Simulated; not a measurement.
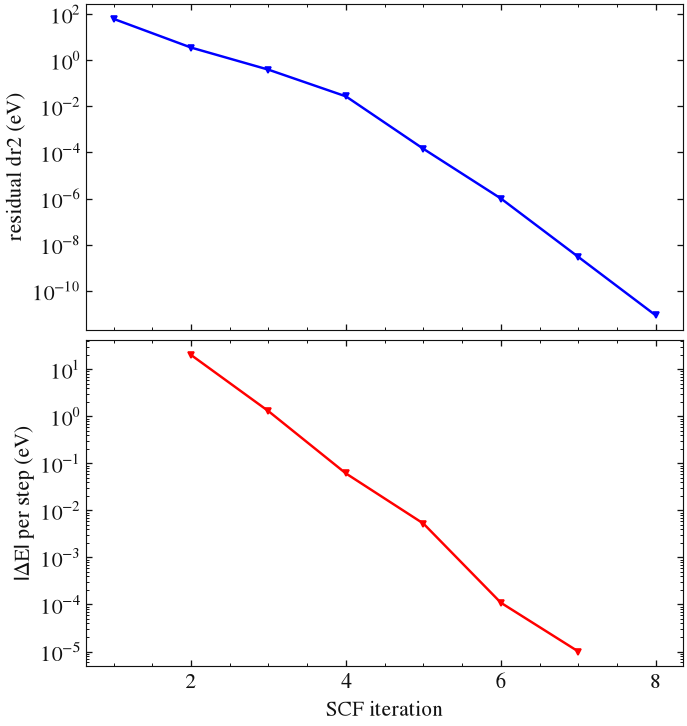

The plot shows the SCF iterations of a calculation: density residual dr2, step-to-step change of the Harris–Foulkes energy. Energy differences below 3 × 10⁻⁶ eV aren't drawn. The starting density is a sum of atomic densities corrected by a trained network.

LiCl (2 atoms in the cell, total charge −4), run with an electronic-structure code.

```
crystal:
  lattice:
    - [0.0, 2.6246147096, 2.6246147096]
    - [2.6246147096, 0.0, 2.6246147096]
    - [2.6246147096, 2.6246147096, 0.0]
  atoms:
    - { symbol: Li, position: [0.0, 0.0, 0.0] }
    - { symbol: Cl, position: [0.5, 0.5, 0.5] }
basis:
  ecutwfc: 420
kpoints:
  mp_grid: { grid: [8, 8, 8] }
hamiltonian:
  xc: pbe
scf:
  occupations: { method: gaussian, width: 0.02 }
  max_iter: 80
output:
  forces: true
  eigenvalues: true
  stress: true
total_charge: -4
```

Run as:
```bash
dft run input.yaml --threads 1 --pin off --max-ram 2560MiB --backend cpu --events-out ev --progress --plain --runs-dir out
```

**Was self-consistency reached?**

Converged, in 8 iterations. The residual falls at every step.

**Read the residual at the first and at the last step drawn.**

It starts near 60 and ends near 9 × 10⁻¹² eV.

**Is anything amiss with this input?**

The input holds a fault (a charge that the system can't hold). The SCF closed all the same, which doesn't make the results meaningful for the real system.

Run time: the run behind this (2 atoms in its input) took 1.2 s of wall time on one thread of Arm Neoverse V1, with a peak memory of 0.26 GiB. The host was shared, so the time is rough. The program was a development build.
